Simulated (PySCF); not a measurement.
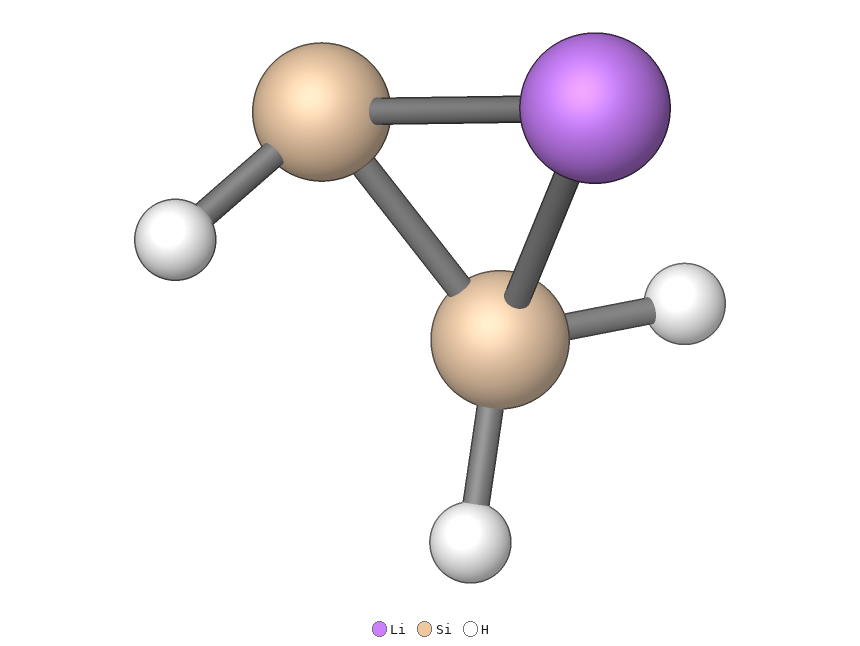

The picture comes from a calculation with PySCF.

Rendered structure (ball-and-stick style).

Question: Count the atoms of each element.

Answer: H3LiSi2, 6 atoms: 3 hydrogen, 1 lithium and 2 silicon.

Question: Which point group does it belong to?

Answer: C1.

Question: How many bonds of each kind are drawn?

Answer: 3 Si–H, 2 Li–Si, 1 Si–Si. Sticks follow a distance rule.

The PBE0-D4/def2-TZVP relaxation behind this (6 atoms in its input) took 2.5 min of wall time on 2 threads of Arm Neoverse V1. The host was shared with other jobs.
